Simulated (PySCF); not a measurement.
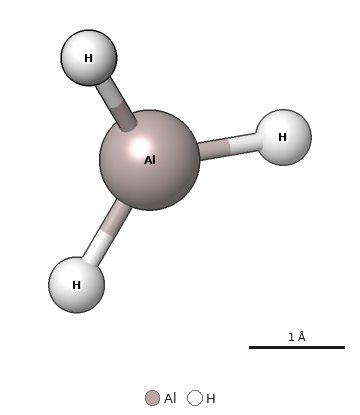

The structure as given in the input (ball-and-stick view, seen at a tilt). Sticks mark near contacts.

# NMR shielding calculation, with input and output: AlH₃

The run: NMR shielding calculation of AlH₃, SMILES [AlH3]. Method and program: GIAO PW91/pcSseg-2 NMR shielding, non-relativistic, gas phase (PySCF 2.14.0).

The geometry comes from this level: GFN2-xTB. It belongs to a series of runs on one base structure; here: PW91/pcSseg-2; level_shift 0.2. Figures and captions count atoms from 1; the log counts them from 0 in places.

## What the program printed
```
final grid: 28008 points
cycle   1  E = -244.1718154088  dE = -2.081e-01  |g| = 1.714e-01  |ddm| = 1.356e+00
cycle   2  E = -244.1804833745  dE = -8.668e-03  |g| = 7.489e-02  |ddm| = 2.133e-01
cycle   3  E = -244.1811549322  dE = -6.716e-04  |g| = 1.664e-02  |ddm| = 5.108e-02
cycle   4  E = -244.1812264942  dE = -7.156e-05  |g| = 2.373e-03  |ddm| = 1.852e-02
cycle   5  E = -244.1812300155  dE = -3.521e-06  |g| = 6.553e-04  |ddm| = 7.081e-03
cycle   6  E = -244.1812303351  dE = -3.195e-07  |g| = 1.753e-04  |ddm| = 2.119e-03
cycle   7  E = -244.1812303706  dE = -3.557e-08  |g| = 6.345e-05  |ddm| = 7.924e-04
cycle   8  E = -244.1812303753  dE = -4.641e-09  |g| = 2.270e-05  |ddm| = 2.929e-04
cycle   9  E = -244.1812303759  dE = -6.191e-10  |g| = 8.118e-06  |ddm| = 1.069e-04
level shift removed, Fock matrix diagonalised once more
converged SCF energy = -244.1812303759

GIAO shielding tensors (ppm)
atom      isotropic    diamagn.    paramagn.     s11        s22        s33       span
  0 Al     242.876     793.586    -550.710    166.263    166.284    396.081    229.818
  1 H       25.992      28.454      -2.461     24.392     25.354     28.231      3.839
  2 H       25.992      28.454      -2.462     24.392     25.353     28.232      3.839
  3 H       25.992      28.453      -2.461     24.392     25.353     28.231      3.839
```

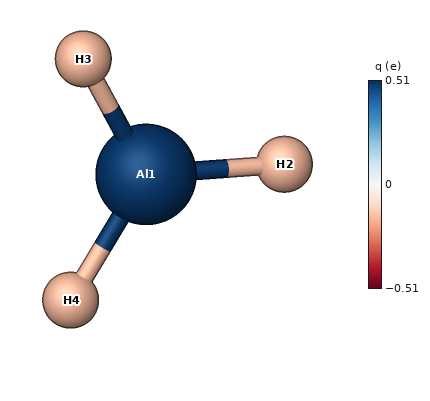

Hirshfeld charges, as the colour of each atom (ball-and-stick view, seen at a tilt; atoms are numbered from 1 in the order of the input). By element: Al +0.49 and H −0.16 e.

This output came from the following input.

## Input
```
{"job": {"kind": "nmr", "xc": "PW91", "basis": "pcSseg-2", "pop": true, "scf": {"level_shift": 0.2}}, "charge": 0, "multiplicity": 1}
Al     0.002430     0.001137     0.012534
H     -1.318365    -0.813236    -0.048335
H      0.037646     1.463976    -0.507427
H      1.288523    -0.647105     0.593530
```

The first line tells a small driver script what to run in PySCF; the rest is the geometry in Å.

Run as:
```bash
OMP_NUM_THREADS=1 python <driver script> task.json out
```

## Key numbers

| quantity | value |
| --- | --- |
| outcome | converged |
| total energy | −244.181230 hartree |
| HOMO | −7.39 eV |
| LUMO | −2.59 eV |
| dipole moment | 0.00 D |
| isotropic shielding, Al | 242.9 ppm |
| isotropic shielding, H | 26.0 ppm |
| hardware | 1 CPU thread, shared host |
| wall time | 2.7 s |
| peak memory | 0.31 GiB |

## Notes

Settings chosen away from the usual ones: PW91/pcSseg-2; level_shift 0.2.

Hardware used: one thread of Arm Neoverse V1. The machine was shared with other jobs.
